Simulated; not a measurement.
**Y on Pd(111): change of the work function**

How does Y on the fcc site change the work function of Pd(111) as the layer fills?

Method: plane-wave DFT, PBE, built-in PAW.

## (1) The structure

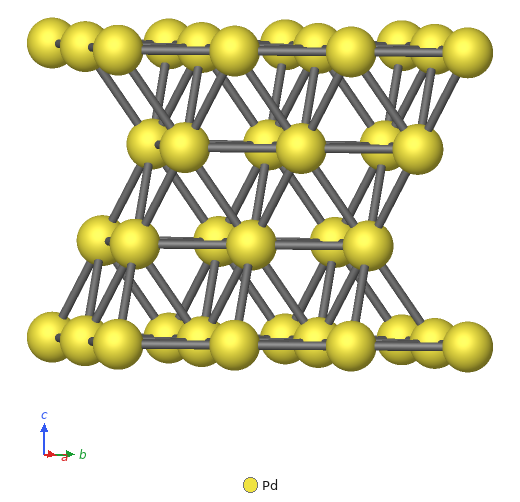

The starting structure, seen from the side, with the c axis up (palladium yellow). 2×3×1 cells are drawn. Some periodic images of atoms are drawn too.

The cell holds 4 atoms: 4 Pd. Its edges and angles: a = 2.751 Å, b = 2.751 Å, c = 24.738 Å, α = 90.0°, β = 90.0°, γ = 60.0°. Vacuum lies along c.

## (2) The clean slab

The bare slab comes first, as the zero from which every change is counted. The two lowest layers are held at bulk places and the upper ones relax. The dipole correction removes the false field that a one-sided slab makes across the periodic vacuum, so each face gets a flat vacuum level of its own.

Contents of input.yaml:

```yaml
crystal:
  lattice:
    - [2.7506453788, 0.0, 0.0]
    - [1.3753226894, 2.3821287749, 0.0]
    - [0.0, 0.0, 24.7376776414]
  atoms:
    - { symbol: Pd, position: [0.0, 0.0, 0.3638174986] }
    - { symbol: Pd, position: [0.3333333333, 0.3333333333, 0.4546058329] }
    - { symbol: Pd, position: [0.6666666667, 0.6666666667, 0.5453941671] }
    - { symbol: Pd, position: [0.0, 0.0, 0.6361825014] }
kpoints:
  mp_grid: { grid: [12, 12, 1] }
hamiltonian:
  xc: pbe
scf:
  occupations: { method: fermi_dirac, width: 0.1 }
  convergence: { dr2_threshold: 1.0e-08 }
efield:
  axis: 3
  dipole_correction: true
  ramp_position: 0.97
  ramp_width: 0.06
relax:
  f_tol: 0.02
  max_steps: 60
  constraints: [{ sites: [0, 1] }]
output:
  write_potential: true
  write_density: true
  volumetric_format: npy
```

Run with:

```
dft run input.yaml --threads 4 --pin off --max-ram 16384MiB --backend cpu --events-out ev --progress --plain --runs-dir out
```

Numbers of over 12 decimals in the logs are rounded to 6 here.

Output:

```text
Engine: dft, aarch64-unknown-linux-gnu
Pseudopotentials: kind: paw
Pseudopotential: Pd, paw, valence charge 18, recommended cutoff 420 eV (normal), Pd.paw
Functional definition: PBE
  parameter kappa = 0.804
  parameter beta = 0.066725
  exchange = pbe_x(kappa = kappa, mu = beta*pi^2/3)
  correlation = pbe_c(beta = beta)
Crystal: 4 atoms, lattice volume = 162.091 Å³
Basis set: ecut = 420 eV, 3173 PW (Γ), exchange–correlation on 40×40×360 points (8 copies of the dense FFT grid, shifted against one another)
Bands: 44, of which v1, the nominal top of the filled ones, is band 36 counted from 1 (35 counted from 0)
Symmetry: 6 space group operations
k-points: 19 of 144 (time reversal used)
Non-local potential: Pd, projectors of the file, l = 0: 2, l = 1: 2, l = 2: 2, l = 3: 1
PAW form: soft (Blöchl's): semilocal exchange-correlation on the pseudo side does not see the compensation charge
PAW one-centre angular grid: Pd, 590 points (default); XC on 64 Gauss nodes
Initial density: superposition of atomic densities (neutral atoms: chi_scale 0, normalization atom), corrected by the library's trained network
Initial wavefunctions: pseudopotential atomic-orbital guess
Functional: x = pbe(κ = 0.804, μ = 0.219515), c = pbe(β = 0.066725)
SCF iter   1: F=—  HF=-27890.455168 eV  |F-HF|=—  |Δ(HF+E_count)|=         —  Δρ=1.07e-2  dr2=1.28e0  ethr=1.77e-3  p=0.000 e·Å  D=6.33e-14 V/Å  ΔV_dip=-0.00 eV  dr2_dipole=3.98e-8  V_vac-E_F(+/−)=4.91/4.91 eV  ⟨swp⟩=8.8  Hψ=3801  notcnv=0  defer=5
efield: sawtooth ramp at fractional position 0.9700 (set: `efield.ramp_position`, or a place that a band, a saddle search or an elastic batch's reference lends), width 0.0600; the density the first Hamiltonian is built on has a dipole p = 0.000 e·Å; the dipole correction subtracts the counter field D = 6.33e-14 V/Å, which shifts the + side's vacuum level by -0.00 eV against the − side's; the planar-averaged density in the ramp window peaks in size at 1.0e-5 e/Å³
preconditioner: auto → LDOS  [metal: Δε(μ)=0.013 eV  Ē_g=7.392 eV  σ=0.100 eV  W_gap=0.03  n_scr=18 (ndim 8)  ℏωp=18.4 eV  f_vac=0.591  D(μ)=8.60/eV (n_scr^D=102)  β→1.0]
SCF iter   2: F=—  HF=-27890.433595 eV  |F-HF|=—  |Δ(HF+E_count)|=   2.16e-2  Δρ=7.31e-3  dr2=1.75e-1  ethr=1.77e-3  p=0.000 e·Å  D=1.46e-6 V/Å  ΔV_dip=-0.00 eV  dr2_dipole=8.38e-8  V_vac-E_F(+/−)=5.24/5.24 eV  ⟨swp⟩=2.3  Hψ=1056  notcnv=0  defer=19
SCF iter   3: F=—  HF=-27890.425870 eV  |F-HF|=—  |Δ(HF+E_count)|=   7.72e-3  Δρ=2.98e-3  dr2=1.13e-1  ethr=2.44e-4  p=-0.000 e·Å  D=-3.11e-6 V/Å  ΔV_dip=0.00 eV  dr2_dipole=6.94e-8  V_vac-E_F(+/−)=5.17/5.17 eV  ⟨swp⟩=2.2  Hψ=1106  notcnv=0  defer=23
SCF iter   4: F=—  HF=-27890.422740 eV  |F-HF|=—  |Δ(HF+E_count)|=   3.13e-3  Δρ=6.69e-4  dr2=1.33e-3  ethr=1.57e-4  p=-0.000 e·Å  D=-9.09e-6 V/Å  ΔV_dip=0.00 eV  dr2_dipole=1.18e-8  V_vac-E_F(+/−)=5.25/5.25 eV  ⟨swp⟩=1.6  Hψ=832  notcnv=0  defer=23
SCF iter   5: F=—  HF=-27890.423181 eV  |F-HF|=—  |Δ(HF+E_count)|=   4.40e-4  Δρ=1.74e-4  dr2=5.12e-5  ethr=1.85e-6  p=-0.000 e·Å  D=-1.19e-6 V/Å  ΔV_dip=0.00 eV  dr2_dipole=2.19e-10  V_vac-E_F(+/−)=5.25/5.25 eV  ⟨swp⟩=2.1  Hψ=1258  notcnv=0  defer=23
SCF iter   6: F=—  HF=-27890.423228 eV  |F-HF|=—  |Δ(HF+E_count)|=   4.68e-5  Δρ=4.92e-5  dr2=8.06e-6  ethr=7.11e-8  p=-0.000 e·Å  D=-9.58e-7 V/Å  ΔV_dip=0.00 eV  dr2_dipole=4.40e-11  V_vac-E_F(+/−)=5.24/5.24 eV  ⟨swp⟩=2.4  Hψ=1396  notcnv=0  defer=23
SCF iter   7: F=—  HF=-27890.423234 eV  |F-HF|=—  |Δ(HF+E_count)|=   6.22e-6  Δρ=1.81e-5  dr2=4.03e-7  ethr=1.12e-8  p=-0.000 e·Å  D=-6.40e-7 V/Å  ΔV_dip=0.00 eV  dr2_dipole=5.42e-12  V_vac-E_F(+/−)=5.24/5.24 eV  ⟨swp⟩=3.2  Hψ=1490  notcnv=0  defer=20
SCF iter   8: F=—  HF=-27890.423235 eV  |F-HF|=—  |Δ(HF+E_count)|=   1.67e-6  Δρ=6.07e-6  dr2=5.45e-8  ethr=5.59e-10  p=-0.000 e·Å  D=-2.91e-7 V/Å  ΔV_dip=0.00 eV  dr2_dipole=1.87e-13  V_vac-E_F(+/−)=5.24/5.24 eV  ⟨swp⟩=2.6  Hψ=1481  notcnv=0  defer=20
SCF iter   9: F=-27890.423236 eV  HF=-27890.423236 eV  |F-HF|=1.11e-8  |Δ(HF+E_count)|=   2.60e-7  Δρ=1.39e-6  dr2=5.22e-9  ethr=1.39e-11  p=-0.000 e·Å  D=-1.16e-7 V/Å  ΔV_dip=0.00 eV  dr2_dipole=3.34e-13  V_vac-E_F(+/−)=5.24/5.24 eV  ⟨swp⟩=9.9  Hψ=5842  notcnv=0
SCF 1 converged in 9 iterations: F = -27890.423236 eV  dr2 = 5.22e-9
  greatest PAW one-centre occupation: 0.999 electrons in one spin orbital (limit 2), on the Pd atom at site 3 (counted from 0), in its partial waves of l = 0
relax step   1: F+E_penalty+E_count = -27890.42323570 eV  Δ(F+E_penalty+E_count) = +0.000e0 eV  max|allowed force component| = 3.166e-1 eV/Å  Δτ_max = 0.0000 Å  (9 SCF iters, accepted)
Initial density: handed on by an earlier stage of this run
Initial wavefunctions: those handed on with the density
iter 1 solved again at ethr=2.12e-4 eV; its pass at ethr=3.10e-3 eV (dr2=1.53e-1 eV) is discarded
SCF iter   1: F=—  HF=-27890.473022 eV  |F-HF|=—  |Δ(HF+E_count)|=         —  Δρ=1.03e-2  dr2=1.69e-1  ethr=2.12e-4  p=-0.000 e·Å  D=-1.13e-6 V/Å  ΔV_dip=0.00 eV  dr2_dipole=2.24e-3  V_vac-E_F(+/−)=5.27/5.27 eV  ⟨swp⟩=1.9  Hψ=3276  notcnv=0  defer=23
efield: sawtooth ramp at fractional position 0.9700 (set: `efield.ramp_position`, or a place that a band, a saddle search or an elastic batch's reference lends), width 0.0600; the density the first Hamiltonian is built on has a dipole p = -0.000 e·Å; the dipole correction subtracts the counter field D = -1.13e-6 V/Å, which shifts the + side's vacuum level by +0.00 eV against the − side's; the planar-averaged density in the ramp window peaks in size at 5.9e-6 e/Å³
preconditioner: auto → LDOS  [metal: Δε(μ)=0.027 eV  Ē_g=7.480 eV  σ=0.100 eV  W_gap=0.07  n_scr=18 (ndim 8)  ℏωp=18.4 eV  f_vac=0.586  D(μ)=8.63/eV (n_scr^D=102)  β→1.0]
SCF iter   2: F=—  HF=-27890.485262 eV  |F-HF|=—  |Δ(HF+E_count)|=   1.22e-2  Δρ=8.04e-3  dr2=2.31e-1  ethr=2.12e-4  p=0.009 e·Å  D=1.02e-2 V/Å  ΔV_dip=-0.25 eV  dr2_dipole=2.06e-2  V_vac-E_F(+/−)=5.00/5.25 eV  ⟨swp⟩=3.1  Hψ=1628  notcnv=0  defer=23
SCF iter   3: F=—  HF=-27890.436933 eV  |F-HF|=—  |Δ(HF+E_count)|=   4.83e-2  Δρ=1.43e-3  dr2=7.38e-3  ethr=2.12e-4  p=-0.000 e·Å  D=-2.15e-5 V/Å  ΔV_dip=0.00 eV  dr2_dipole=1.42e-3  V_vac-E_F(+/−)=5.26/5.25 eV  ⟨swp⟩=2.2  Hψ=1432  notcnv=0  defer=23
SCF iter   4: F=—  HF=-27890.436372 eV  |F-HF|=—  |Δ(HF+E_count)|=   5.61e-4  Δρ=7.26e-4  dr2=1.35e-3  ethr=1.03e-5  p=-0.000 e·Å  D=-2.56e-4 V/Å  ΔV_dip=0.01 eV  dr2_dipole=1.69e-4  V_vac-E_F(+/−)=5.26/5.25 eV  ⟨swp⟩=2.6  Hψ=1517  notcnv=0  defer=23
[...]
SCF iter   9: F=—  HF=-27890.436094 eV  |F-HF|=—  |Δ(HF+E_count)|=   2.66e-6  Δρ=6.84e-6  dr2=2.04e-7  ethr=3.68e-9  p=-0.001 e·Å  D=-1.18e-3 V/Å  ΔV_dip=0.03 eV  dr2_dipole=1.76e-9  V_vac-E_F(+/−)=5.28/5.25 eV  ⟨swp⟩=1.6  Hψ=936  notcnv=0  defer=23
SCF iter  10: F=—  HF=-27890.436094 eV  |F-HF|=—  |Δ(HF+E_count)|=   1.41e-7  Δρ=2.35e-6  dr2=2.46e-8  ethr=2.84e-10  p=-0.001 e·Å  D=-1.18e-3 V/Å  ΔV_dip=0.03 eV  dr2_dipole=5.37e-10  V_vac-E_F(+/−)=5.28/5.25 eV  ⟨swp⟩=1.9  Hψ=1002  notcnv=0  defer=23
SCF iter  11: F=-27890.436094 eV  HF=-27890.436094 eV  |F-HF|=3.74e-9  |Δ(HF+E_count)|=   2.10e-8  Δρ=9.18e-7  dr2=4.35e-9  ethr=1.39e-11  p=-0.001 e·Å  D=-1.17e-3 V/Å  ΔV_dip=0.03 eV  dr2_dipole=3.31e-12  V_vac-E_F(+/−)=5.28/5.25 eV  ⟨swp⟩=9.2  Hψ=5443  notcnv=0
SCF 2 converged in 11 iterations: F = -27890.436094 eV  dr2 = 4.35e-9
  greatest PAW one-centre occupation: 0.999 electrons in one spin orbital (limit 2), on the Pd atom at site 0 (counted from 0), in its partial waves of l = 0
relax step   2: F+E_penalty+E_count = -27890.43609399 eV  Δ(F+E_penalty+E_count) = -1.286e-2 eV  max|allowed force component| = 1.195e-1 eV/Å  Δτ_max = 0.1491 Å  (11 SCF iters, accepted)
SCF iter   1: F=—  HF=-27890.441869 eV  |F-HF|=—  |Δ(HF+E_count)|=         —  Δρ=3.46e-3  dr2=5.32e-2  ethr=1.86e-4  p=-0.001 e·Å  D=-1.17e-3 V/Å  ΔV_dip=0.03 eV  dr2_dipole=1.25e-2  V_vac-E_F(+/−)=5.27/5.24 eV  ⟨swp⟩=3.7  Hψ=1882  notcnv=0  defer=23
efield: sawtooth ramp at fractional position 0.9700 (set: `efield.ramp_position`, or a place that a band, a saddle search or an elastic batch's reference lends), width 0.0600; the density the first Hamiltonian is built on has a dipole p = -0.001 e·Å; the dipole correction subtracts the counter field D = -1.17e-3 V/Å, which shifts the + side's vacuum level by +0.03 eV against the − side's; the planar-averaged density in the ramp window peaks in size at 4.1e-6 e/Å³
preconditioner: auto → LDOS  [metal: Δε(μ)=0.005 eV  Ē_g=7.445 eV  σ=0.100 eV  W_gap=0.01  n_scr=18 (ndim 8)  ℏωp=18.4 eV  f_vac=0.586  D(μ)=8.75/eV (n_scr^D=102)  β→1.0]
SCF iter   2: F=—  HF=-27890.442579 eV  |F-HF|=—  |Δ(HF+E_count)|=   7.10e-4  Δρ=2.46e-3  dr2=2.49e-2  ethr=7.39e-5  p=-0.004 e·Å  D=-4.16e-3 V/Å  ΔV_dip=0.10 eV  dr2_dipole=3.71e-3  V_vac-E_F(+/−)=5.35/5.25 eV  ⟨swp⟩=2.0  Hψ=1476  notcnv=0  defer=23
SCF iter   3: F=—  HF=-27890.438253 eV  |F-HF|=—  |Δ(HF+E_count)|=   4.33e-3  Δρ=5.40e-4  dr2=2.62e-3  ethr=3.45e-5  p=-0.001 e·Å  D=-7.90e-4 V/Å  ΔV_dip=0.02 eV  dr2_dipole=6.99e-4  V_vac-E_F(+/−)=5.27/5.25 eV  ⟨swp⟩=2.0  Hψ=1237  notcnv=0  defer=23
SCF iter   4: F=—  HF=-27890.438155 eV  |F-HF|=—  |Δ(HF+E_count)|=   9.79e-5  Δρ=2.67e-4  dr2=2.39e-4  ethr=3.65e-6  p=-0.001 e·Å  D=-8.37e-4 V/Å  ΔV_dip=0.02 eV  dr2_dipole=2.30e-5  V_vac-E_F(+/−)=5.27/5.25 eV  ⟨swp⟩=2.1  Hψ=1201  notcnv=0  defer=23
SCF iter   5: F=—  HF=-27890.438115 eV  |F-HF|=—  |Δ(HF+E_count)|=   3.95e-5  Δρ=6.91e-5  dr2=2.80e-5  ethr=3.32e-7  p=-0.001 e·Å  D=-7.61e-4 V/Å  ΔV_dip=0.02 eV  dr2_dipole=4.25e-6  V_vac-E_F(+/−)=5.27/5.25 eV  ⟨swp⟩=2.0  Hψ=1164  notcnv=0  defer=23
SCF iter   6: F=—  HF=-27890.438110 eV  |F-HF|=—  |Δ(HF+E_count)|=   5.40e-6  Δρ=3.89e-5  dr2=5.55e-6  ethr=3.89e-8  p=-0.001 e·Å  D=-7.43e-4 V/Å  ΔV_dip=0.02 eV  dr2_dipole=8.72e-8  V_vac-E_F(+/−)=5.27/5.25 eV  ⟨swp⟩=2.1  Hψ=1071  notcnv=0  defer=23
SCF iter   7: F=—  HF=-27890.438111 eV  |F-HF|=—  |Δ(HF+E_count)|=   7.73e-7  Δρ=2.04e-5  dr2=2.13e-6  ethr=7.71e-9  p=-0.001 e·Å  D=-7.64e-4 V/Å  ΔV_dip=0.02 eV  dr2_dipole=4.51e-11  V_vac-E_F(+/−)=5.27/5.25 eV  ⟨swp⟩=1.5  Hψ=905  notcnv=0  defer=23
SCF iter   8: F=—  HF=-27890.438111 eV  |F-HF|=—  |Δ(HF+E_count)|=   1.24e-7  Δρ=8.84e-6  dr2=3.85e-7  ethr=2.96e-9  p=-0.001 e·Å  D=-7.82e-4 V/Å  ΔV_dip=0.02 eV  dr2_dipole=1.60e-10  V_vac-E_F(+/−)=5.27/5.25 eV  ⟨swp⟩=1.6  Hψ=876  notcnv=0  defer=23
SCF iter   9: F=—  HF=-27890.438111 eV  |F-HF|=—  |Δ(HF+E_count)|=   1.19e-7  Δρ=2.87e-6  dr2=3.19e-8  ethr=5.34e-10  p=-0.001 e·Å  D=-7.82e-4 V/Å  ΔV_dip=0.02 eV  dr2_dipole=8.38e-11  V_vac-E_F(+/−)=5.27/5.25 eV  ⟨swp⟩=1.4  Hψ=891  notcnv=0  defer=23
SCF iter  10: F=-27890.438111 eV  HF=-27890.438111 eV  |F-HF|=9.16e-9  |Δ(HF+E_count)|=   6.29e-8  Δρ=1.13e-6  dr2=4.89e-9  ethr=1.39e-11  p=-0.001 e·Å  D=-7.77e-4 V/Å  ΔV_dip=0.02 eV  dr2_dipole=2.98e-11  V_vac-E_F(+/−)=5.27/5.25 eV  ⟨swp⟩=9.2  Hψ=5458  notcnv=0
SCF 3 converged in 10 iterations: F = -27890.438111 eV  dr2 = 4.89e-9
relax step   3: F+E_penalty+E_count = -27890.43811104 eV  Δ(F+E_penalty+E_count) = -2.017e-3 eV  max|allowed force component| = 1.002e-2 eV/Å  Δτ_max = 0.0431 Å  (10 SCF iters, accepted)
NSCF: frozen V_eff on 19 k-points
the band table was solved once a step of the walk had ended and its energy, with any forces and stress, was formed, with the checks that follow a solve (4649 applications of the Hamiltonian). They found nothing against the state; the energy, forces and stress were not computed again (output.eigenvalues in the input reference)
WARN: The input density's exchange-correlation potential varies sharply where the density is thin. Do not read a vacuum level from v_tot or v_xc, or from such a field of the output density. On a cell that repeats whose density bears no net charge and no dipole along the vacuum's axis use v_es (v_loc + v_h of the components); under efield.dipole_correction with no amplitude use v_es + v_field, which holds any external [...]
SCF converged after 10 iterations
Free energy (F): -27890.438111 eV
Harris-Foulkes:  -27890.438111 eV  (|F-HF|=9.16e-9)
Internal energy: -27890.160758 eV  (E = F + TS)
E sigma→0 (E₀):  -27890.299434 eV
Entropy (-TS):   -0.277353 eV (-69.338 meV/atom)
Fermi energy:    3.865219 eV
Dipole field:    D = -0.000785 V/Å  (p = -0.000703 e·Å, saw-weighted, corrected)
Work function:   Φ+ = 5.2682 eV   Φ− = 5.2488 eV
Levels:          The Fermi level and band energies are counted from a zero that moves with the ramp; work functions are not
--- Per-component energies (eV) ---
  E_band       = -1676.700702
  E_kinetic    = 2053.458325
  E_local      = -127765.330083  (includes V_loc(G=0)·N_el)
  E_nonlocal   = 869.748792
  E_hartree    = 62664.015493
  E_xc         = -672.789627
  E_vxc        = -843.766960  (∫ρ·V_xc dr)
  E_paw        = -15001.631603  (= ΣΔE_a)
  E_vpaw       = -1318.850886  (= ΣTr[D̂ρ^β])
  E_aug_tail   = 0.000881  (compensation charges beyond the density's cutoff)
  E_efield     = 0.000000  (sawtooth field / dipole correction)
  E_vefield    = 0.002178  (∫n·V_field dr)
  E_ewald      = 49962.367064
  E_smearing   = -0.277353  (= −TS)
  E_closure    = 0.000000  (closes the sum)
  Σ components = -27890.438111   (vs F -27890.438111, Δ=0.00e0)
--- Forces (eV/Å), atoms counted from 1 ---
  atom   1  Pd     0.00000000    -0.00000000    -0.31322261
  atom   2  Pd     0.00000000    -0.00000000     0.30972249
  atom   3  Pd     0.00000000     0.00000000    -0.00649871
  atom   4  Pd    -0.00000000     0.00000000     0.01001647
  max |Σ_I F_I| component: 1.76e-5 eV/Å
--- Band table (eV; the first three rows and the last of 19) ---
  k-point 0: bands = [... 32 lower, 2.6989, 2.9476, 2.9476, 3.4679, 3.4679, 3.7710, 3.7710, 4.2819, ... 4 higher]
  k-point 1: bands = [... 32 lower, 2.6192, 2.9508, 2.9602, 3.1225, 3.4642, 3.5262, 3.7785, 4.8762, ... 4 higher]
  k-point 2: bands = [... 32 lower, 2.5130, 2.5291, 2.9094, 2.9320, 3.4494, 3.7948, 4.0102, 5.8227, ... 4 higher]
  k-point 18: bands = [... 32 lower, 3.3435, 3.5770, 3.6104, 3.6222, 10.1875, 10.3728, 10.3815, 11.0947, ... 4 higher]
--- Relaxed structure (3 steps of the walk, 3 accepted, 0 SCFs on fresh bases) ---
  F+E_penalty+E_count = -27890.43811104 eV   max|allowed force component| = 1.002e-2 eV/Å
  atoms:
    - { symbol: Pd, position: [0.0, 0.0, 0.3638174986] }
    - { symbol: Pd, position: [0.333333, 0.333333, 0.454606] }
    - { symbol: Pd, position: [0.666667, 0.666667, 0.547339] }
    - { symbol: Pd, position: [0, 0, 0.640465] }
```

Run time: 9 s. Hardware: 4 threads of Arm Neoverse V2, shared host; peak memory 0.48 GiB; 34 s of CPU time.

The steps of the relaxation:

```csv
step,energy less that of the first step (eV),largest force component (eV/Å)
1,0.0000,0.3166
2,-0.0129,0.1195
3,-0.0149,0.0100
```

The run keeps the 6 symmetry operations that it works with, so distortions that break them were not tested.

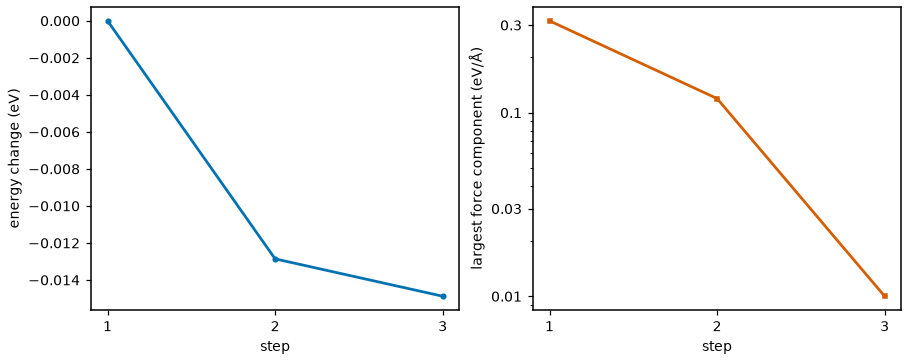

Energy and largest force along the relaxation.

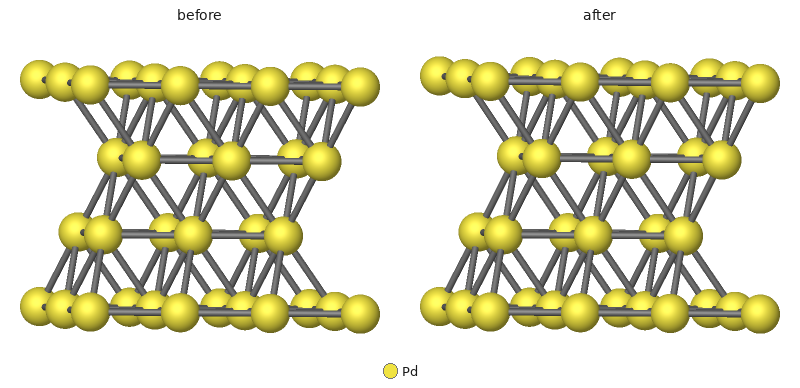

Before and after, at one scale.

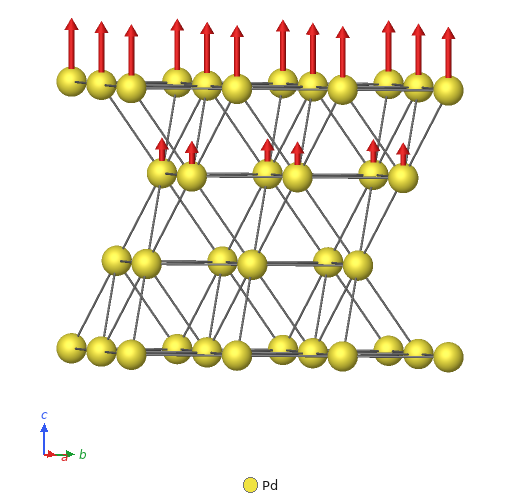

Displacements in the relaxation, exaggerated; the longest in the cell stands for 0.11 Å. 2×3×1 cells are drawn. Some periodic images of atoms are drawn too.

The atoms that moved most (Å):

```csv
atom,dx,dy,dz,length
Pd4,0.000,0.000,0.106,0.106
Pd3,0.000,0.000,0.048,0.048
```

Final coordinates:

```cif
data_structure
_symmetry_space_group_name_H-M 'P 1'
_symmetry_Int_Tables_number 1
_cell_length_a 2.7506
_cell_length_b 2.7506
_cell_length_c 24.7377
_cell_angle_alpha 90.000
_cell_angle_beta 90.000
_cell_angle_gamma 60.000
_cell_volume 162.09
loop_
_atom_site_label
_atom_site_type_symbol
_atom_site_fract_x
_atom_site_fract_y
_atom_site_fract_z
_atom_site_occupancy
Pd1 Pd 0.00000 0.00000 0.36382 1
Pd2 Pd 0.33333 0.33333 0.45461 1
Pd3 Pd 0.66667 0.66667 0.54734 1
Pd4 Pd 0.00000 0.00000 0.64047 1
```

Numbers from this step:

| Property | Result |
| --- | --- |
| energy at zero smearing | -27890.2994 eV |
| work function, upper face | 5.268 eV |
| dipole along the normal | -7.03e-4 e·Å |

Running mean over 2.246 Å of the planar mean; the ramp of the sawtooth is left out. Electron's electrostatic potential energy less the Fermi level against z:

```csv
z (Å),electron's electrostatic potential energy less the Fermi level (eV)
4,5.25
5,5.25
6,5.19
7,4.40
8,-3.11
9,-8.25
10,-8.48
11,-8.56
12,-8.24
13,-8.35
14,-8.28
15,-7.94
16,-8.01
17,-1.45
18,4.73
19,5.23
20,5.27
21,5.27
```

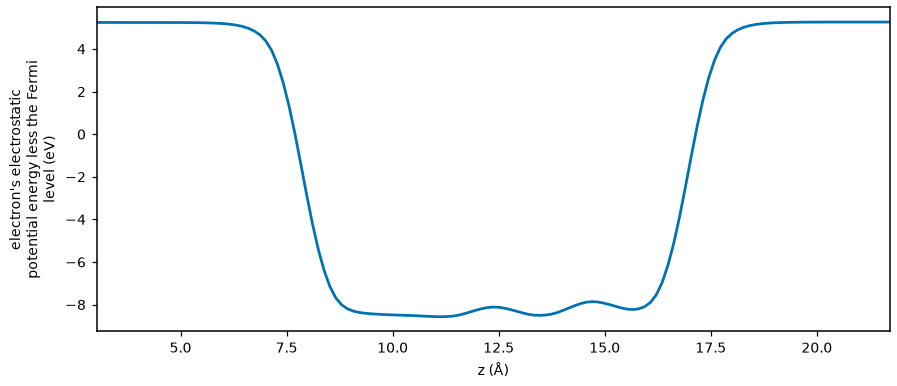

Electron's electrostatic potential energy less the Fermi level against z.

The relaxation took 3 steps and lowered the energy by 0.015 eV; the largest force on the free atoms ends at 0.010 eV/Å.

The work function of the upper face is 5.27 eV.

[end of part 1 of 4]

[Logs are printed without paths, hosts, clocks, repeated set-up lines and the standing remarks that a program may print on its own settings, such as how far it seeks lower states.]

[Hosts, paths, dates, database ids (printed as entryN), source tags and the programs' standing remarks are cut or masked in the printed files.]

[Maps of the electrostatic potential energy from the program leave out the sawtooth potential of an applied field or a dipole correction, so their vacuum need not be flat; planar profiles and work functions include it.]
